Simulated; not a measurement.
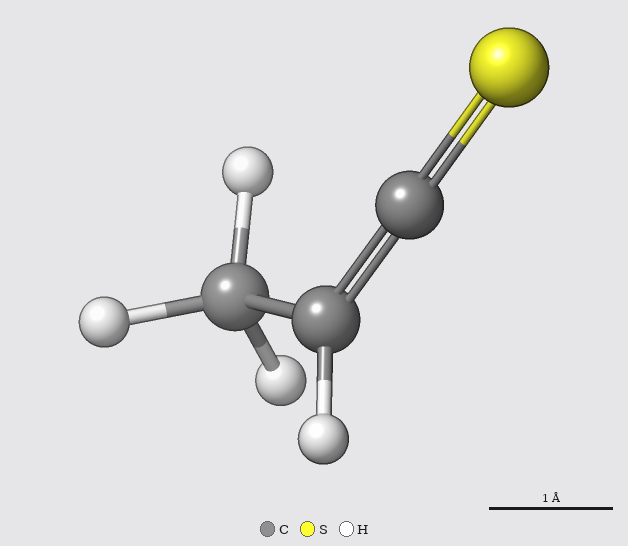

The structure as it stands in the input.

The calculation was set up as follows.

```yaml
crystal:
  periodic: [false, false, false]
  atoms:
    - {symbol: C, position_ang: [-0.395798, 0.898880, -0.192984]}
    - {symbol: C, position_ang: [-0.222191, -0.527287, 0.237562]}
    - {symbol: C, position_ang: [0.892760, -1.196072, 0.134919]}
    - {symbol: S, position_ang: [2.227257, -1.983913, 0.007803]}
    - {symbol: H, position_ang: [-1.171801, 0.980113, -0.959140]}
    - {symbol: H, position_ang: [-0.697407, 1.524161, 0.651894]}
    - {symbol: H, position_ang: [0.530410, 1.301993, -0.601854]}
    - {symbol: H, position_ang: [-1.071130, -1.055174, 0.665999]}
basis:
  gaussian: {orbitals: "6-31G*"}
hamiltonian: {xc: {name: PBE}}
md: {timestep: 1 fs, n_steps: 50, ensemble: nvt_langevin, temperature: 1000, initial_velocities: maxwell_boltzmann, friction: 0.01, seed: 351}
```

It was started with:

```sh
dft run in.yaml --threads 2 --pin off --events-out ev --progress --plain --max-ram 4352MiB
```

What the program printed (its end):

```
mean field -14000.49902489 eV, -514.5088492856 hartree, gradient 2.6e-5 eV, S^2 0.000000; 1 other end points of the search recorded, 0 dependent functions left out
the calculation of the forces begins
reference -14000.49905083 eV, -514.5088502389 hartree; 19, 19 occupied and 53, 53 virtual orbitals, 879 factors
md step    50: t =    50.00 fs  T =  1240.6 K  F+E_penalty+E_count = -14000.49902489 eV  E_kin = 1.282876 eV  (28 SCF iters)
Total energy: -14000.49905083 eV, -514.5088502389 hartree
Atom 0 at    -0.717924     0.370005    -0.452099 Å, force    -0.420651     1.503794    -1.080151 eV/Å
Atom 1 at    -0.139703    -0.596212     0.530520 Å, force     1.590069    -1.118600     0.241912 eV/Å
Atom 2 at     1.092801    -1.114785     0.324678 Å, force    -0.200718    -0.849438     0.544451 eV/Å
Atom 3 at     2.468186    -1.948588     0.171771 Å, force    -1.234502     1.039638     0.023641 eV/Å
Atom 4 at    -0.967894    -0.045551    -1.456826 Å, force    -0.431204    -0.597282     0.506503 eV/Å
Atom 5 at    -1.644597     0.985030    -0.123002 Å, force     1.573308    -0.790242    -0.166464 eV/Å
Atom 6 at     0.139517     1.013929    -0.802246 Å, force    -0.788877     0.364265     0.651391 eV/Å
Atom 7 at    -0.588458    -0.963751     1.489427 Å, force    -0.087426     0.447865    -0.721283 eV/Å
Dipole moment:    -0.314452     0.175390    -0.004406 e Å
```

Self-consistency was reached.

Time and hardware: the run behind this (8 atoms in its input) needed 28 s on 2 threads of Intel Xeon 6975P-C. The host was shared, and the program was a development build.
